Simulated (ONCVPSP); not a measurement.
Run report: Te, pseudopotential generation

System: tellurium (Te, Z = 52), core [Kr], reference valence 4d10 5s1.5 5p4.5, valence charge 16.
Method: ONCV potential, PBEsol, scalar-relativistic, made with ONCVPSP 4.0.1.

### Input file
```
# ATOM AND REFERENCE CONFIGURATION
# atsym  z   nc   nv     iexc    psfile
  Te 52.00    8    3  -116133      upf
#
#   n    l    f
    1    0    2.00
    2    0    2.00
    2    1    6.00
    3    0    2.00
    3    1    6.00
    3    2   10.00
    4    0    2.00
    4    1    6.00
    4    2   10.00
    5    0    1.50
    5    1    4.50
#
# PSEUDOPOTENTIAL AND OPTIMIZATION
# lmax
    3
#
#   l,   rc,      ep,       ncon, nbas, qcut
    0    1.65    0.00    4    7    3.90
    1    1.70    0.00    3    8    4.90
    2    1.30    0.00    3    8   13.20
    3    1.60    0.27    4    8    7.90
#
# LOCAL POTENTIAL
# lloc, lpopt,  rc(5),   dvloc0
    4    5    0.85    0.00
#
# VANDERBILT-KLEINMAN-BYLANDER PROJECTORs
# l, nproj, debl
    0    2    1.40
    1    2    3.50
    2    2    2.10
    3    2    3.30
#
# MODEL CORE CHARGE
# icmod, fcfact, rcfact
    3    3.25    1.30
#
# LOG DERIVATIVE ANALYSIS
# epsh1, epsh2, depsh
   -3.00    5.00    0.02
#
# OUTPUT GRID
# rlmax, drl
    6.00    0.01
#
# TEST CONFIGURATIONS
# ncnf
    4
# nvcnf
#   n    l    f
    3
    4    2   10.00
    5    0    2.00
    5    1    4.00
#
    3
    4    2   10.00
    5    0    2.00
    5    1    3.00
#
    3
    4    2   10.00
    5    0    2.00
    5    1    2.00
#
    3
    4    2   10.00
    5    0    2.00
    5    1    3.50
#
```

Command:
```bash
oncvpsp.x < Te.dat > Te.out
```

### Log (extracts)
```
ONCVPSP  (Optimized Norm-Conservinng Vanderbilt PSeudopotential)
scalar-relativistic version 4.0.1

#   n    l    f        energy (Ha)
    1    0    2.00    -1.1617930E+03
    2    0    2.00    -1.7819241E+02
    2    1    6.00    -1.5998917E+02
    3    0    2.00    -3.5473009E+01
    3    1    6.00    -2.9556865E+01
    3    2   10.00    -2.0605984E+01
    4    0    2.00    -6.0584893E+00
    4    1    6.00    -4.2240164E+00
    4    2   10.00    -1.5533176E+00
    5    0    1.50    -5.7089249E-01
    5    1    4.50    -2.2960846E-01

Reference configufation results
  iterations    25
  all-electron total energy (Ha)   -6.79141564D+03

Begin loop to  construct optimized pseudo wave functions
and semi-local pseudopoentials for all angular momenta

   Wellstate for l =  0  n =  6
     eigenvalue =   0.8291
     asymptotic potential =   1.3291
     half-point radius =  3.3742

Calculating optimized projector #   1

 for l=   0

    Fraction of norm inside rc  0.285721
    Optimizing pswf for qcut=   3.91 a_B^-1,  ecut=   7.63 Ha
    Residual kinetic energy error=  1.16D-03 Ha

    Energy error per electron        Cutoff
         Ha          eV             Ha
         0.01000     0.27211        5.43
         0.00100     0.02721        7.94
         0.00010     0.00272       40.80
         0.00001     0.00027       55.01

Calculating optimized projector #   2

 for l=   0

    Fraction of norm inside rc  0.151252
    Optimizing pswf for qcut=   3.91 a_B^-1,  ecut=   7.63 Ha
    Residual kinetic energy error=  6.09D-03 Ha

    Energy error per electron        Cutoff
         Ha          eV             Ha
         0.01000     0.27211        7.07
         0.00100     0.02721        9.22
         0.00010     0.00272       11.76
         0.00001     0.00027       39.13

   Wellstate for l =  1  n =  7
     eigenvalue =   3.2704
     asymptotic potential =   3.7704
     half-point radius =  3.3516

Calculating optimized projector #   1

 for l=   1

    Fraction of norm inside rc  0.150564
    Optimizing pswf for qcut=   4.90 a_B^-1,  ecut=  12.00 Ha
    Residual kinetic energy error=  1.56D-04 Ha

    Energy error per electron        Cutoff
         Ha          eV             Ha
         0.01000     0.27211        3.53
         0.00100     0.02721        7.28
         0.00010     0.00272       33.77
         0.00001     0.00027      105.53

Calculating optimized projector #   2

 for l=   1

    Fraction of norm inside rc  0.112617
    Optimizing pswf for qcut=   4.90 a_B^-1,  ecut=  12.00 Ha
    Residual kinetic energy error=  1.43D-02 Ha

    Energy error per electron        Cutoff
         Ha          eV             Ha
         0.01000     0.27211       17.23
         0.00100     0.02721       99.74
         0.00010     0.00272      177.44

   Wellstate for l =  2  n =  5
     eigenvalue =   0.5467
     asymptotic potential =   1.0467
     half-point radius =  3.2541

Calculating optimized projector #   1

 for l=   2

    Fraction of norm inside rc  0.820500
    Optimizing pswf for qcut=  13.21 a_B^-1,  ecut=  87.25 Ha
    Residual kinetic energy error=  3.68D-09 Ha

    Energy error per electron        Cutoff
         Ha          eV             Ha
         0.01000     0.27211       41.51
         0.00100     0.02721       52.06
         0.00010     0.00272       61.29
         0.00001     0.00027       68.71

Calculating optimized projector #   2

 for l=   2

    Fraction of norm inside rc  0.065390
    Optimizing pswf for qcut=  13.21 a_B^-1,  ecut=  87.25 Ha
    Residual kinetic energy error=  1.75D-09 Ha

    Energy error per electron        Cutoff
         Ha          eV             Ha
         0.01000     0.27211       33.99
         0.00100     0.02721       45.80
         0.00010     0.00272       56.31
         0.00001     0.00027       65.51

   Wellstate for l =  3  n =  4
     eigenvalue =   0.2700
     asymptotic potential =   0.7700
     half-point radius = 10.3185

   Wellstate for l =  3  n =  6
     eigenvalue =   3.5700
     asymptotic potential =   4.0700
     half-point radius =  3.1406

Calculating optimized projector #   1

 for l=   3

    Fraction of norm inside rc  0.005595
    Optimizing pswf for qcut=   7.89 a_B^-1,  ecut=  31.14 Ha
    Residual kinetic energy error=  1.46D-05 Ha

    Energy error per electron        Cutoff
         Ha          eV             Ha
         0.01000     0.27211        7.13
         0.00100     0.02721       18.76
         0.00010     0.00272       25.97
         0.00001     0.00027       34.50

Calculating optimized projector #   2

 for l=   3

    Fraction of norm inside rc  0.153117
    Optimizing pswf for qcut=   7.89 a_B^-1,  ecut=  31.14 Ha
    Residual kinetic energy error=  3.70D-02 Ha

    Energy error per electron        Cutoff
         Ha          eV             Ha
         0.01000     0.27211       46.69
         0.00100     0.02721      121.10
         0.00010     0.00272      138.40
         0.00001     0.00027      173.13

Construct Vanderbilt / Kleinmman-Bylander projectors

B matrix Hermiticity error, ll=   0
   1   2    1.2409E-04

  Orthonormal projector coefficients  1.9890E+01  6.6055E+00

B matrix Hermiticity error, ll=   1
   1   2   -2.3556E-04

  Orthonormal projector coefficients  1.3558E+01  2.3903E+00

B matrix Hermiticity error, ll=   2
   1   2    3.3883E-04

  Orthonormal projector coefficients  6.5829E+00  1.0654E+00

B matrix Hermiticity error, ll=   3
   1   2   -2.2858E-05

  Orthonormal projector coefficients -9.4122E+00 -5.6981E+00

Model core correction analysis
  based on d2Exc/dn_idn_j

d2excae - all-electron derivatives

   -2.458361D-02   -6.698628D-03   -3.362433D-03
   -6.698345D-03   -2.440494D-02   -1.961823D-02
   -3.362385D-03   -1.961834D-02   -2.048417D-02

d2excps - pseudofunction derivatives with no core correction

   -3.996952D-02   -8.053553D-03   -3.880646D-03
   -8.053298D-03   -2.515026D-02   -2.003155D-02
   -3.880651D-03   -2.003177D-02   -2.063419D-02

rms 2nd derivative error    5.183895E-03

rmatch, rhocmatch    0.8153   19.1887

Teter function model core charge with specified parameters

d2excps - pseudofunction derivatives with core correction

   -3.110610D-02   -7.827658D-03   -3.793740D-03
   -7.827399D-03   -2.516991D-02   -2.004374D-02
   -3.793741D-03   -2.004394D-02   -2.064114D-02

rms 2nd derivative error    2.271477E-03

Pseudoatom total energy  -94.850180

Diagnostic tests using Vanderbilt-Kleinman-Bylander pseudopotentials
  1 or more projectors used as specified by nproj input data

   l    rcore       rmatch      e in        delta e   norm test  slope test

   0   1.6515731   1.7017185  -0.5708925  -0.0000018   1.0000605   1.0000225
run_diag: lschvkbbe ERROR   2   1   0  60  8.29107515E-01  6.96196764E-01
   0   1.6515731   1.7017185   0.8291075  -0.1329108   0.0869329   0.1019457

   1   1.7017185   1.7533863  -0.2296085  -0.0000675   0.9998143   1.0003729
   1   1.7017185   1.7533863   3.2703915   0.0008509   1.0006030   1.0006030

   2   1.3001055   1.3395795  -1.5533176   0.0000049   1.0001958   1.0002332
   2   1.3001055   1.3395795   0.5466824   0.0000718   1.0004395   1.0004395

   3   1.6029055   1.6515731   0.2700000   0.0000184   1.0000600   1.0000600
   3   1.6029055   1.6515731   3.5700000   0.0000722   1.0002922   1.0002922

 Testing for bound ghosts
   n   l    E NL Schr. Eq   E Basis Diag.   E Cutoff

       0                       -5.417272     68.22  WARNING - GHOST(-)
   1   0       -0.570894       -0.565537     68.22

       1                       -3.197002    103.47  WARNING - GHOST(-)
   2   1       -0.229676       -0.207090    103.47

   3   2       -1.553313       -1.553144    204.33

 Testing for highly-localized positive-energy ghosts
       l    <radius>/rc     E Basis Diag.   E Cutoff

       0        0.906557        6.446884     68.22  WARNING - GHOST(+)

Test configuration 0

   n   l     f        eae           eps        diff
   1   0  2.0000-1161.79303584
   2   0  2.0000 -178.19241027
   2   1  6.0000 -159.98916788
   3   0  2.0000  -35.47300873
   3   1  6.0000  -29.55686527
   3   2 10.0000  -20.60598366
   4   0  2.0000   -6.05848931
   4   1  6.0000   -4.22401645
   4   2 10.0000   -1.55331763   -1.55331274    4.89D-06
   5   0  1.5000   -0.57089249   -0.57089430   -1.81D-06
   5   1  4.5000   -0.22960846   -0.22967598   -6.75D-05

    Total energies and differences
      AE_ref= -6.79141564D+03  AE_tst= -6.79141564D+03  dif=  0.00D+00
      PS_ref= -9.48501799D+01  PS_tst= -9.48501799D+01  dif= -2.84D-14
      PSP excitation error=  2.84D-14

Test configuration 1

   n   l     f        eae           eps        diff
   1   0  2.0000-1161.76642909
   2   0  2.0000 -178.16619821
   2   1  6.0000 -159.96304840
   3   0  2.0000  -35.44644154
   3   1  6.0000  -29.53031776
   3   2 10.0000  -20.57946403
   4   0  2.0000   -6.03226061
   4   1  6.0000   -4.19798541
   4   2 10.0000   -1.52832897   -1.52805078    2.78D-04
   5   0  2.0000   -0.55683055   -0.55681211    1.84D-05
   5   1  4.0000   -0.21931859   -0.21941444   -9.59D-05

    Total energies and differences
      AE_ref= -6.79141564D+03  AE_tst= -6.79158533D+03  dif= -1.70D-01
      PS_ref= -9.48501799D+01  PS_tst= -9.50198393D+01  dif= -1.70D-01
      PSP excitation error= -3.30D-05

Test configuration 2

   n   l     f        eae           eps        diff
   1   0  2.0000-1162.10345544
   2   0  2.0000 -178.50159570
   2   1  6.0000 -160.29864347
   3   0  2.0000  -35.78112961
   3   1  6.0000  -29.86502261
   3   2 10.0000  -20.91416121
   4   0  2.0000   -6.36556080
   4   1  6.0000   -4.53111289
   4   2 10.0000   -1.86043417   -1.85847540    1.96D-03
   5   0  2.0000   -0.86388024   -0.86384346    3.68D-05
   5   1  3.0000   -0.50409765   -0.50425011   -1.52D-04

    Total energies and differences
      AE_ref= -6.79141564D+03  AE_tst= -6.79122691D+03  dif=  1.89D-01
      PS_ref= -9.48501799D+01  PS_tst= -9.46611966D+01  dif=  1.89D-01
      PSP excitation error= -2.51D-04

Test configuration 3

   n   l     f        eae           eps        diff
   1   0  2.0000-1162.49272578
   2   0  2.0000 -178.88773665
   2   1  6.0000 -160.68514800
   3   0  2.0000  -36.16585717
   3   1  6.0000  -30.24977975
   3   2 10.0000  -21.29891717
   4   0  2.0000   -6.74737322
   4   1  6.0000   -4.91252583
   4   2 10.0000   -2.23979737   -2.23502159    4.78D-03
   5   0  2.0000   -1.20542703   -1.20530910    1.18D-04
   5   1  2.0000   -0.82163710   -0.82182629   -1.89D-04

    Total energies and differences
      AE_ref= -6.79141564D+03  AE_tst= -6.79056655D+03  dif=  8.49D-01
      PS_ref= -9.48501799D+01  PS_tst= -9.40004909D+01  dif=  8.50D-01
      PSP excitation error= -5.99D-04

Test configuration 4

   n   l     f        eae           eps        diff
   1   0  2.0000-1161.92766221
   2   0  2.0000 -178.32679094
   2   1  6.0000 -160.12372053
   3   0  2.0000  -35.60675939
   3   1  6.0000  -29.69064249
   3   2 10.0000  -20.73978451
   4   0  2.0000   -6.19205654
   4   1  6.0000   -4.35772000
   4   2 10.0000   -1.68767067   -1.68669143    9.79D-04
   5   0  2.0000   -0.70528772   -0.70526527    2.25D-05
   5   1  3.5000   -0.35692940   -0.35705374   -1.24D-04

    Total energies and differences
      AE_ref= -6.79141564D+03  AE_tst= -6.79144174D+03  dif= -2.61D-02
      PS_ref= -9.48501799D+01  PS_tst= -9.48761586D+01  dif= -2.60D-02
      PSP excitation error= -1.26D-04
```

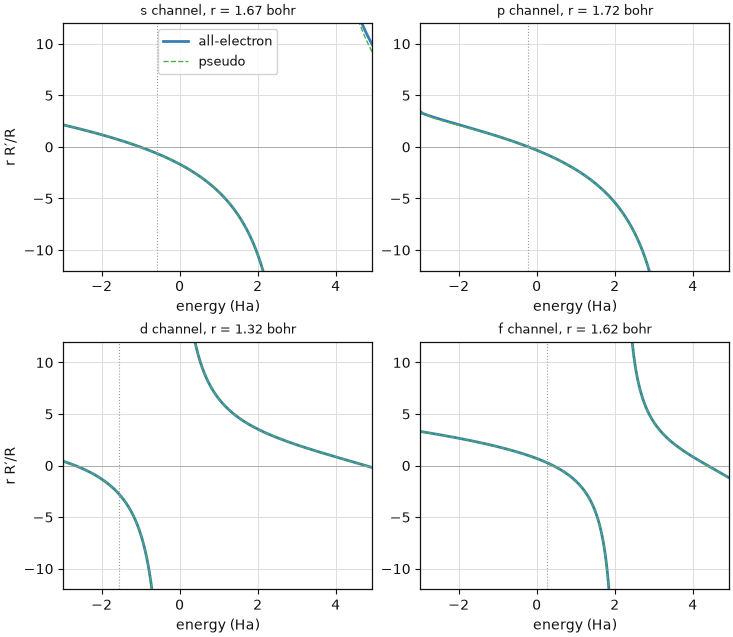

Logarithmic derivatives r R′/R at the test radius against energy, all-electron atom (solid) and pseudo-atom (dashed). Here R(r) is the radial function. The dotted line marks the reference energy of the channel.

- Zeros of the logarithmic derivative: s: all-electron -1.0 Ha, pseudo -1.0 Ha; p: all-electron -0.2 Ha, pseudo -0.2 Ha; d: all-electron -2.7 and 4.8 Ha, pseudo -2.7 and 4.8 Ha; f: all-electron 0.4 and 4.4 Ha, pseudo 0.4 and 4.4 Ha.
- Ghost states: the plot shows none: pseudo and all-electron curves have the same branches in all channels drawn. The separate test gives: GHOST(-) flagged for s at -147.4 eV, p at -87.0 eV; GHOST(+) flagged for s at 175.4 eV. The bound ghosts lie below the range of the plot.
- Poles, where the radial function vanishes at the test radius: s: all-electron at 3.3 Ha, pseudo at 3.3 Ha; p: all-electron at 4.0 Ha, pseudo at 4.0 Ha; d: all-electron at -0.2 Ha, pseudo at -0.2 Ha; f: all-electron at 2.1 Ha, pseudo at 2.1 Ha.

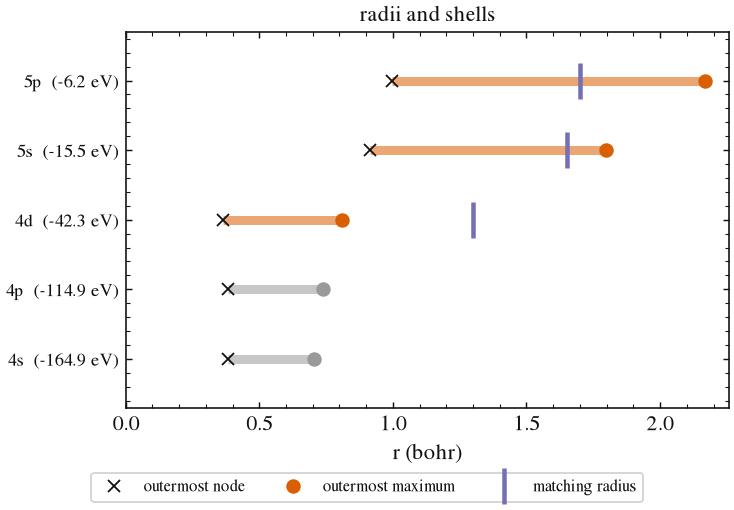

Outer shells of the all-electron reference atom: each bar runs from the outermost node (or the nucleus) to the outermost maximum of u(r); the tick is the radius chosen for the pseudo-wave. Shells without a tick have no pseudo-wave of their own. Levels, nodes and maxima are from ld1.x, scalar-relativistic.

- Radii against the shells: 4d: 1.30 bohr, outside the maximum; 5s: 1.65 bohr, between node and maximum; 5p: 1.70 bohr, between node and maximum.

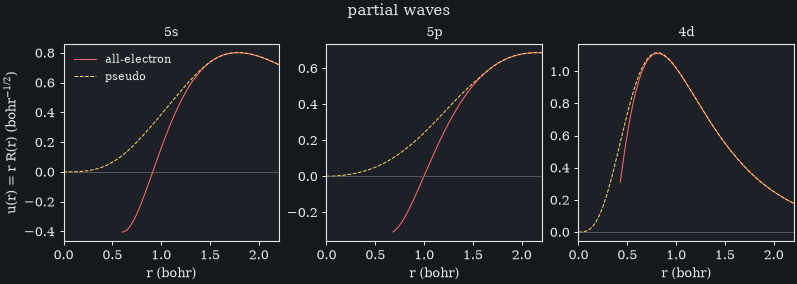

Pseudo-waves (dashed) against the all-electron radial functions (solid). The innermost oscillations of some all-electron curves aren't drawn. Reference configuration 4d10 5s1.5 5p4.5.

- Matching radii: 5s at 1.65 bohr; 5p at 1.70 bohr; 4d at 1.30 bohr. The curves merge smoothly, so the plot gives these only roughly.
- Nodes of the pseudo-waves: 5s has no node; 5p has no node; 4d has no node. The potential isn't sound: its ghost test gives GHOST(-) flagged for s at -147.4 eV, p at -87.0 eV; GHOST(+) flagged for s at 175.4 eV.

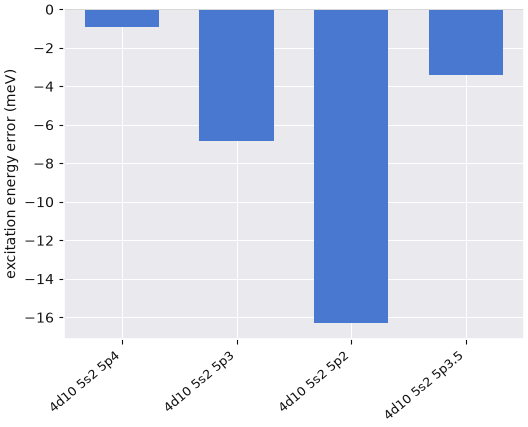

Errors, all-electron minus pseudo, of the energies of valence configurations relative to the unpolarised reference 4d10 5s1.5 5p4.5.

- Worst configuration: 4d10 5s2 5p2 (charge +2): the error is -16 meV on an all-electron energy of +23.10 eV relative to the reference, or 0.071 %.
- Errors in meV: 4d10 5s2 5p4: -0.9; 4d10 5s2 5p3: -6.8; 4d10 5s2 5p2: -16; 4d10 5s2 5p3.5: -3.4.

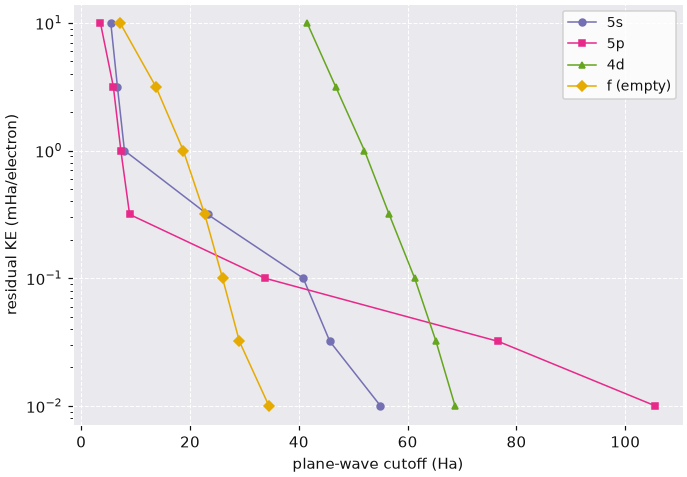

Residual kinetic energy of the pseudo-waves (the first of each channel, and further valence shells) beyond the plane-wave cutoff, as the generator prints it.

- Hardest wave at 1 mHa per electron: 4d, with rc = 1.30 bohr and qcut = 13.2 1/bohr. The optimisation minimises, but can't always remove, the kinetic energy above qcut²/2 = 87.1 Ha, and a larger rc would as a rule soften the wave at some cost in transferability.
- Cutoffs for 1 mHa per electron: 4d: 52 Ha; f (empty): 19 Ha; 5s: 7.9 Ha; 5p: 7.3 Ha.
- Cutoffs for the occupied states: 52 Ha for 1 mHa and 61 Ha for 0.1 mHa per electron. The first is set by 4d.

### Results in brief

- outcome: generated, with a ghost state
- cutoffs needed: 52 Ha and 61 Ha (the cutoffs at which the residual kinetic energy of the hardest occupied pseudo-wave falls to 1 and 0.1 mHa per electron)
- ghost test: GHOST(-) flagged for s at -147.4 eV, p at -87.0 eV; GHOST(+) flagged for s at 175.4 eV
- largest excitation error: -16 meV (all-electron minus pseudo) for 4d10 5s2 5p2, out of 4 test configurations
- rms error of d²Exc/dni dnj: 5.18 mHa without and 2.27 mHa with the model core
- range over which the phases arctan(r R′/R) at the test radius agree within 0.05 rad (a looser test near the poles than one of phase shifts): s: over the whole range computed; p: over the whole range computed; d: over the whole range computed; f: over the whole range computed
- hardware: 1 CPU thread, shared host
- wall time: 6 s

### Remarks

The potential has a bound ghost state, so it can't be used as it stands.
